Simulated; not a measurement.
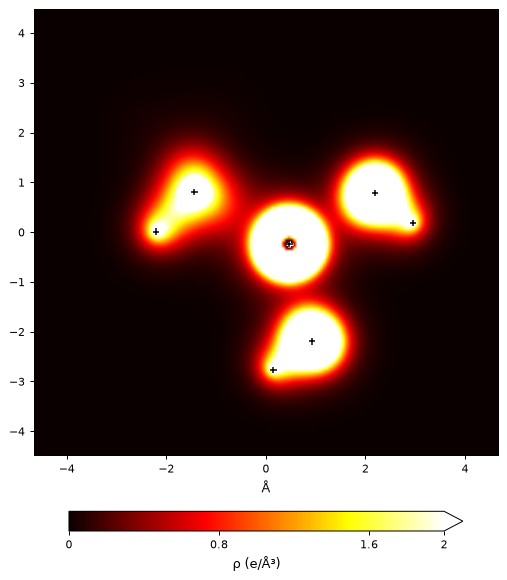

The electron density on a plane through atoms (crosses mark nuclei in the plane).

All numbers below come from isolated molecule in a Gaussian basis; Kohn-Sham density functional theory, functional PBE0.

Candidates:
A. C₂H₉OSbSi
B. CH₃F₃O₂W
C. C₃H₉InO₂

**Which system is this?**

Candidate C: C₃H₉InO₂ on the plane of atoms O5, In4 and O6, which holds C, In, O and H. In–O (2.00 Å): ρ at the midpoint is about 0.7 e/Å³. C–In (2.17 Å): ρ at the midpoint is about 0.64 e/Å³.

Timing: 3 timed runs behind this (inputs of 10 to 15 atoms) took 7.8 to 14 s of wall time each, on 2 threads of various Arm Neoverse and Intel Xeon processors. The hosts were shared with other jobs. The program was a development build.
